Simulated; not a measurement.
**GaH3NO (doublet): density, localisation and related maps**

Input

```
crystal:
  periodic: [false, false, false]
  atoms:
    - {symbol: N, position_ang: [0.818259, 0.748115, -0.272496]}
    - {symbol: Ga, position_ang: [0.079421, -0.917118, -0.624985]}
    - {symbol: O, position_ang: [-1.210985, -1.506716, 0.487077]}
    - {symbol: H, position_ang: [1.452630, 1.129652, -0.959579]}
    - {symbol: H, position_ang: [0.176846, 1.471749, 0.028267]}
    - {symbol: H, position_ang: [-1.274072, -0.989583, 1.295515]}
basis:
  gaussian: {orbitals: def2-TZVPP}
magnetization: {spin_polarized: true, initial_magnetization: 1}
hamiltonian: {xc: pbe0, dispersion: d4}
output: {orbitals: {seedname: orbitals}}
```

Command:

```sh
dft run in.yaml --threads 2 --pin off --events-out ev --progress --plain --max-ram 32768MiB --backend cpu
```

Geometry: PBE0-D4/def2-TZVP.

The calculation used UKS PBE0-D4/def2-TZVPP.

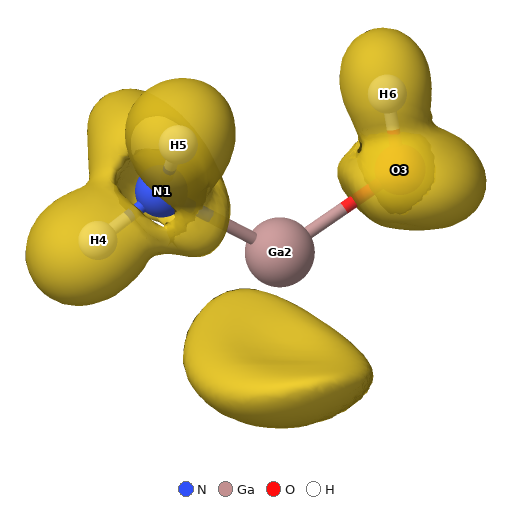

Figure 1. Isosurface of the ELF at 0.75 (yellow), seen at a tilt. Core shells and regions of very low density are left out.

Question: Where are the electrons localised?

Answer: The ELF exceeds this value in one lobe on Ga, pointing away from the bonds (non-bonding electrons), one joined region spread over several atoms (H, N), in which their bonds and any lone pairs are merged and one joined region spread over several atoms (H, O), in which their bonds and any lone pairs are merged. Along the contacts the grid gives the following. Ga–O (1.80 Å): the ELF peaks at about 0.85 in the valence shell of O, 0.6 Å from its nucleus, and is about 0.25 at the midpoint. Ga–N (1.86 Å): the ELF peaks at about 0.85 in the valence shell of N, 0.6 Å from its nucleus, and is about 0.30 at the midpoint.

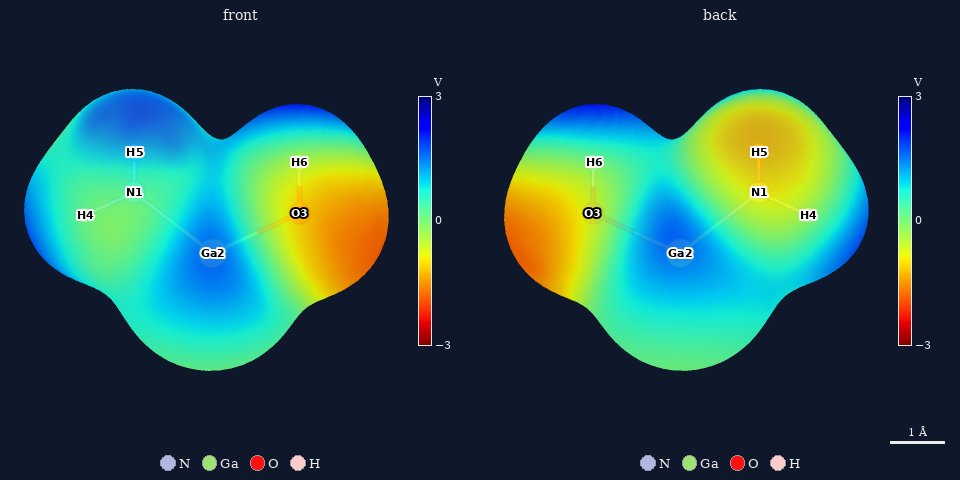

Figure 2. The electrostatic potential painted on the density surface at 0.002 e/bohr³, seen from the front and from behind; the colour scale runs from red (negative) to blue (positive).

Question: Which sites attract a positive test charge, and which a negative one?

Answer: A positive charge is drawn to the negative regions and a negative charge to the positive ones. The most negative region (about −1.8 V, or −42 kcal/mol for a unit charge) lies over O3, the most positive (about +2.0 V, or +46 kcal/mol for a unit charge) over H6. O3 is a likely acceptor of a hydrogen bond.

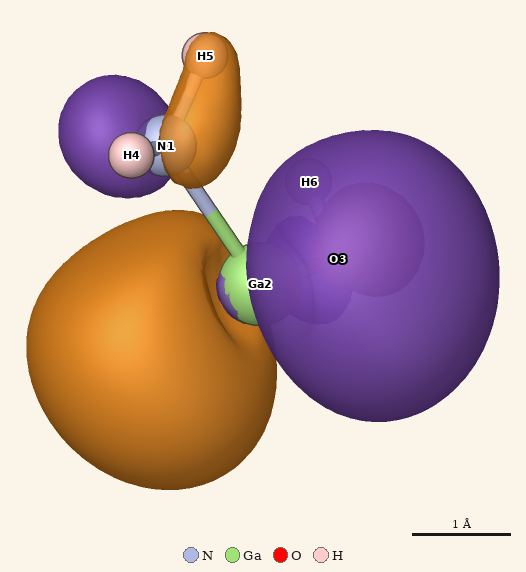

Figure 3. The LUMO (α) at ±0.1 Å⁻³ᐟ² (orange and purple are the two phases), seen at an oblique angle.

Question: What is the character of this orbital?

Answer: By Hirshfeld shares it lies mainly on Ga2 (about 80 %), N1 (about 10 %) and O3 (about 5 %). Its energy is −0.64 eV.

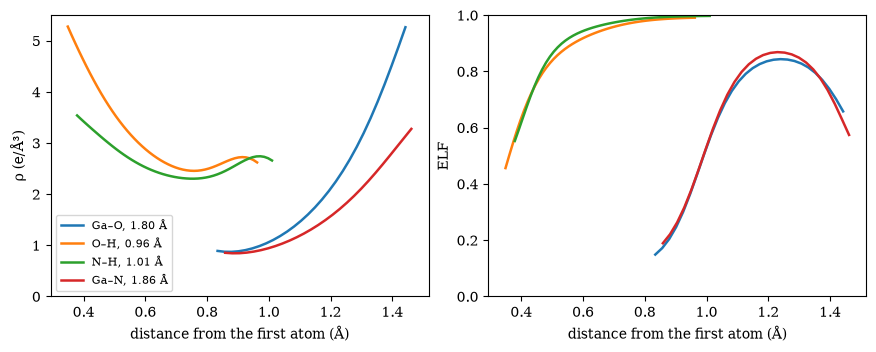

Figure 4. Electron density and ELF along straight lines between neighbouring atoms. The curves leave out the atomic cores.

Question: Compare the contacts.

Answer: Ga–O (1.80 Å): the density is about 0.88 e/Å³ at the midpoint; the ELF peaks at about 0.85 in the valence shell of O, 0.6 Å from its nucleus, and is about 0.25 at the midpoint.
O–H (0.96 Å): ρ is about 3.7 e/Å³ halfway; the ELF climbs to about 1 towards the hydrogen, as it does in any bond to H: an ordinary covalent bond to hydrogen.
N–H (1.01 Å): the density is about 2.9 e/Å³ at the midpoint; the ELF climbs to about 1 towards the hydrogen; an ordinary covalent bond to hydrogen.
Ga–N (1.86 Å): ρ is about 0.86 e/Å³ halfway; the ELF peaks at about 0.85 in the valence shell of N, 0.6 Å from its nucleus, and is about 0.30 at the midpoint.

Run time: a run of the PBE0-D4/def2-TZVPP single point behind this (6 atoms in its input) needed 3.3 s of wall time on 2 threads (processor not recorded). The program was a development build.
